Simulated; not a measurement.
Ni₂Pt₃

Input file:

```
crystal:
  lattice:
    - [1.3621436724, 0.7864340159, 10.9249883]
    - [-1.3621436724, 0.7864340159, 10.9249883]
    - [0.0, -1.5728680319, 10.9249883]
  atoms:
    - { symbol: Ni, position: [0.195299, 0.195299, 0.195299], spin: -0.88 }
    - { symbol: Ni, position: [0.804701, 0.804701, 0.804701], spin: -0.88 }
    - { symbol: Pt, position: [0.0, 0.0, 0.0], spin: -0.11 }
    - { symbol: Pt, position: [0.407028, 0.407028, 0.407028], spin: -0.2 }
    - { symbol: Pt, position: [0.592972, 0.592972, 0.592972], spin: -0.2 }
basis:
  ecutwfc: 420
kpoints:
  mp_grid: { grid: [18, 18, 18] }
hamiltonian:
  xc: pbe
scf:
  occupations: { method: gaussian, width: 0.2 }
output:
  forces: true
  stress: true
  eigenvalues: true
  populations: true
  write_density: true
  write_potential: true
  elf: true
  volumetric_format: npy
magnetization:
  spin_polarized: true
relax:
  adjacent_minimum: "off"
  f_tol: 0.001
  max_steps: 60
  cell: { stress_tol: 0.01 }
```

Launched as:

```sh
dft run input.yaml --threads 4 --pin off --max-ram 8192MiB --backend cpu --events-out ev --progress --plain --runs-dir out
```

Below, planes, directions and counts refer to the conventional cell (a = 2.73 Å, b = 2.73 Å, c = 32.77 Å, α = 90.00°, β = 90.00°, γ = 120.00°).

The fields are those of the run's last geometry, not of the input's.

Space group R-3m; a structure generated by program, which may or may not match a known phase; spin-polarised.

Computed with DFT PBE, scalar-relativistic, plane waves, PAW.

Core electrons are frozen (PAW), and the valence fields are smoothed inside the atomic spheres.

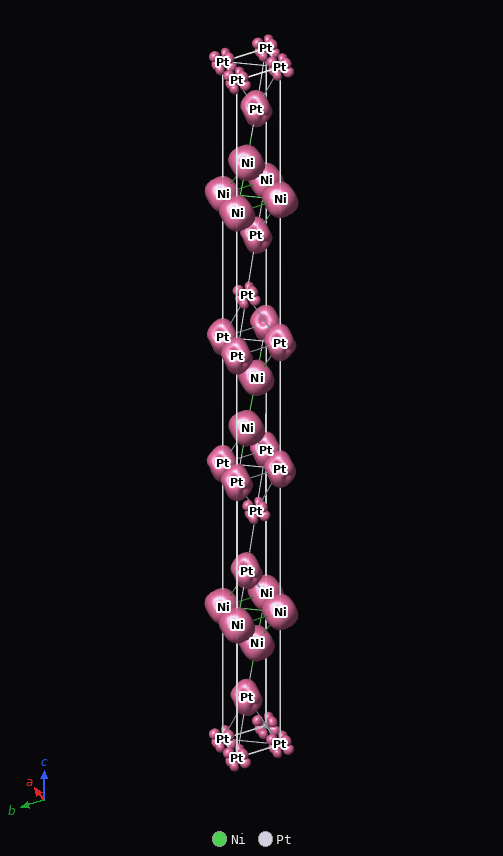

Figure 1. Isosurface of the magnetisation density (up minus down) at −0.04 e/Å³ (pink), seen at an oblique angle. Sticks mark near contacts.

**Describe the spin distribution.**

The spin density sits on Ni: −0.8 μB (×6) in one cell of 15 atoms, with smaller moments on Pt (up to −0.17 μB): parallel moments (a ferromagnetic arrangement) in this solution. The cell of the calculation (5 atoms) carries 1.9 μB of net spin moment.

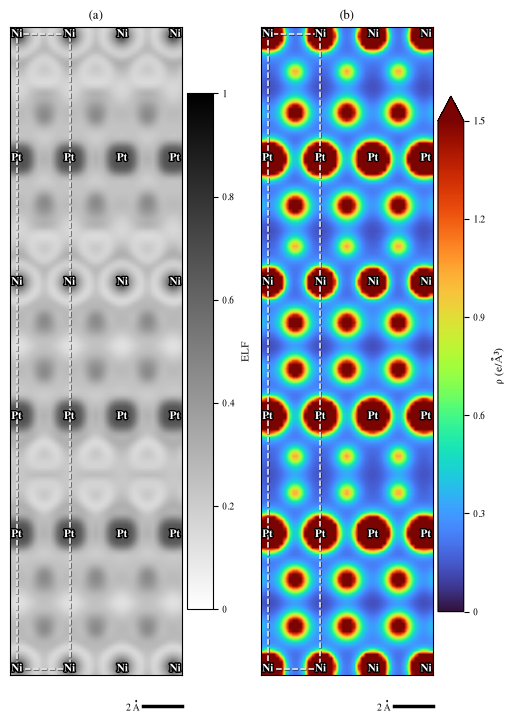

Figure 2. (a) electron localisation function; (b) valence electron density on the (100) plane of the conventional cell.

**Interpret the plot.**

The section cuts through Ni and Pt sites.
Atoms just off the plane (Ni, 0.8 Å away and Pt, 0.8 Å away) can leave unmarked features too.
Pt–Pt (2.73 Å): the density is about 0.41 e/Å³ at the midpoint; the ELF is about 0.30 at the midpoint: no shared electron pair shows on this line.
Ni–Ni (2.73 Å): ρ is about 0.23 e/Å³ halfway; the ELF is about 0.25 at the midpoint: no localised pair shows between them.
Between the atoms the lowest density in this plane is 0.13 e/Å³.
The features right at Ni and Pt lie inside the PAW spheres, where the map follows smoothed inner orbitals and isn't to be read closely.

**Does the calculation make it a metal, or give it a gap?**

It is gapless in this calculation (a metal or semimetal).

Run time: the PBE cell relaxation behind this (5 atoms in its input) took 7.8 min on 4 threads of Arm Neoverse V2, with a peak memory of 2.9 GiB. The host was shared with other jobs. The program was a development build.
